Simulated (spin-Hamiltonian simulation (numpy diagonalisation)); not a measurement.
# Zero-field µSR signal of a muon near ¹⁹F

Without an applied field, a muon's spin precesses in the fields of nearby nuclear moments. The curve is computed for a muon at rest with two ¹⁹F nuclei 1.14 Å away that it sees at an angle of 111°, averaged over a powder.

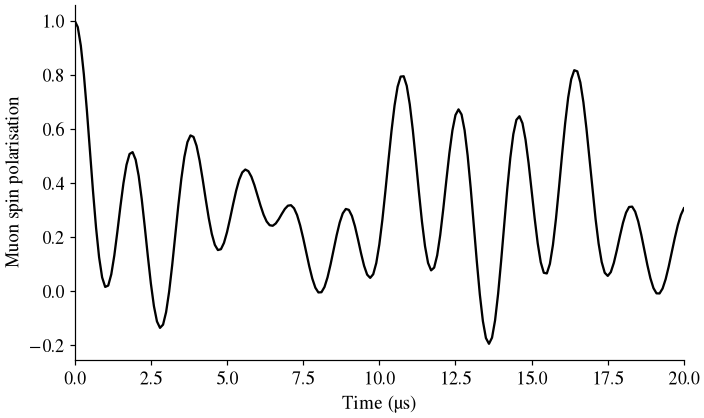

The polarisation first falls to 0.02 at 1.0 µs. Several frequencies overlap in the signal; the strongest parts are near 0.55 and 0.48 MHz. They scale with the dipolar frequency (μ₀/4π) h γ_μ γ_n / r³, 0.246 MHz for the ¹⁹F nuclei, and so with 1/r³: the signal measures the distance to them. For this arrangement of nuclei a share of 0.30 doesn't oscillate.
